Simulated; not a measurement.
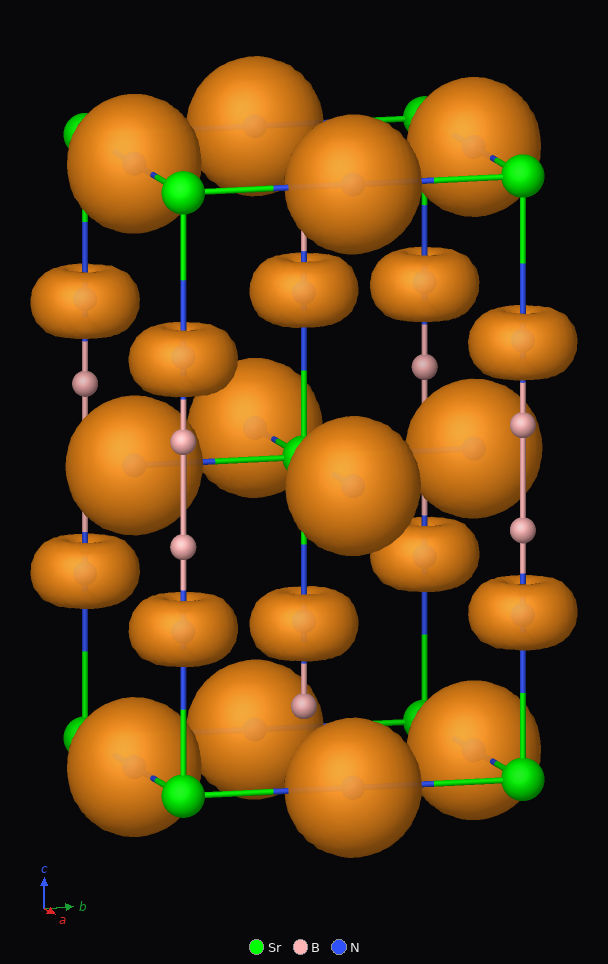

Figure 1: SrB$_{2}$N$_{4}$. Isosurfaces of the magnetisation density (up minus down) at +0.1 (orange) and −0.1 e/Å³ (purple), seen slightly off an axis. Sticks mark near contacts.

Space group I4/mmm; a structure generated by program, which may or may not match a known phase; spin-polarised.

These are results of an electronic-structure code, DFT PBE, scalar-relativistic, plane waves, PAW, not measurements.

The density is the valence pseudo-density of a PAW calculation; it isn't the true density close to the nuclei.

```yaml
crystal:
  lattice:
    - [5.33036, 0.00000, 0.00000]
    - [0.00000, 5.33036, 0.00000]
    - [0.00000, 0.00000, 9.23498]
  atoms:
    - { symbol: Sr, position: [0.00000, 0.00000, 0.00000] }
    - { symbol: Sr, position: [0.50000, 0.50000, 0.50000] }
    - { symbol: B, position: [0.00000, 0.00000, 0.41287] }
    - { symbol: B, position: [0.50000, 0.50000, 0.91287] }
    - { symbol: B, position: [0.00000, 0.00000, 0.58713] }
    - { symbol: B, position: [0.50000, 0.50000, 0.08713] }
    - { symbol: N, position: [0.50000, 0.00000, 0.00000] }
    - { symbol: N, position: [0.00000, 0.50000, 0.50000] }
    - { symbol: N, position: [0.00000, 0.50000, 0.00000] }
    - { symbol: N, position: [0.50000, 0.00000, 0.50000] }
    - { symbol: N, position: [0.00000, 0.00000, 0.27247] }
    - { symbol: N, position: [0.50000, 0.50000, 0.77247] }
    - { symbol: N, position: [0.00000, 0.00000, 0.72753] }
    - { symbol: N, position: [0.50000, 0.50000, 0.22753] }
```

Where is the spin, and how is it ordered?

Answer. The largest spin moments sit on N: +2.2 μB (×4) in one cell of 14 atoms, with smaller moments on other sites: N (up to +0.26 μB): parallel moments (a ferromagnetic arrangement) in this solution. The cell of the calculation (7 atoms) carries 6.0 μB of net spin moment. Only one sign reaches the isovalue.

The PBE cell relaxation behind this (7 atoms in its input) took 65 s of wall time on one thread of Intel Xeon Platinum 8581C (Emerald Rapids), with a peak memory of 0.84 GiB. Launch command: `dft run input.yaml --threads 1 --pin off --max-ram 2560MiB --backend cpu --events-out ev --progress --plain --runs-dir out`. The host was shared, and the program was a development build.
